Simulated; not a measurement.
# H4SSn: the cost of one run

Computed with an electronic-structure code, Gaussian basis. Level: PBE0-D4/def2-TZVP structures, single points in def2-TZVPP, no counterpoise correction.

Levels: SPW92, PBE-D4, BLYP-D4, r2SCAN-D4, B97M-V, PBE0-D4, B3LYP-D4, r2SCAN0-D4, BHLYP-D4, CAM-B3LYP-D4, wB97X-V, wB97M-V, B2PLYP, PBE-QIDH, RPA on PBE, Hartree-Fock, MP2, CCSD, CCSD(T).

Correlated methods freeze the cores. Filled d shells of the heavier atoms are correlated. Core potentials replace the inner electrons past krypton, and spin-orbit coupling is left out. B3LYP uses VWN-RPA correlation. B2PLYP carries no dispersion term here.

88 further runs of the same task are left out: 88 set aside as unsound or not needed.

## 1. Starting geometry

The complex: 10 atoms, charge 0, spin multiplicity 1.

Atoms are counted from 1 here; the program's logs count them from 0.

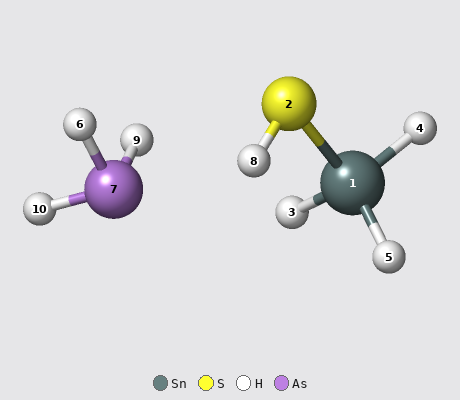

As it starts; tin teal, sulfur yellow, hydrogen white, arsenic purple; atoms are numbered from 1 in the order of the file.

As a file:

```mol
AsH7SSn
  3D, bonds by distance, orders not assigned

 10  8  0  0  0  0  0  0  0  0999 V2000
   -1.3636    1.1241   -1.1507 Sn  0  0
   -0.8063    1.4438    1.1695 S   0  0
   -0.8192   -0.4049   -1.6736 H   0  0
   -3.0621    1.2170   -1.2050 H   0  0
   -0.6346    2.3636   -2.0645 H   0  0
    1.6790   -1.2993    2.1546 H   0  0
    1.6643   -1.3533    0.6360 As  0  0
    0.4948    1.6611    0.9147 H   0  0
    0.3540   -2.1210    0.6106 H   0  0
    2.4936   -2.6310    0.6084 H   0  0
  1  2  8  0
  1  3  8  0
  1  4  8  0
  1  5  8  0
  2  8  8  0
  6  7  8  0
  7  9  8  0
  7 10  8  0
M  END
```

Its parts: SnH₄S holds atoms 1, 2, 3, 4, 5, 8; AsH₃ holds atoms 6, 7, 9, 10. Each part counts its atoms afresh in its own runs.

## 2. Relaxing SnH₄S alone

File relax-a/in.yaml:

```yaml
crystal:
  periodic: [false, false, false]
  atoms:
    - {symbol: Sn, position_ang: [-1.363564, 1.124102, -1.150696]}
    - {symbol: S, position_ang: [-0.806269, 1.443824, 1.169501]}
    - {symbol: H, position_ang: [-0.819153, -0.404896, -1.673563]}
    - {symbol: H, position_ang: [-3.062115, 1.216971, -1.204986]}
    - {symbol: H, position_ang: [-0.634595, 2.363613, -2.064493]}
    - {symbol: H, position_ang: [0.494764, 1.661112, 0.914730]}
basis:
  gaussian: {orbitals: def2-TZVP}
hamiltonian: {xc: pbe0, dispersion: d4}
relax: {f_tol: 0.005, max_steps: 200}
```

Started as:

```console
$ dft run in.yaml --threads 8 --pin off --events-out ev --progress --plain --max-ram 19148MiB
```

**Question.** How long does this run take on 8 threads of Arm Neoverse V2, shared host?

About 9 s.
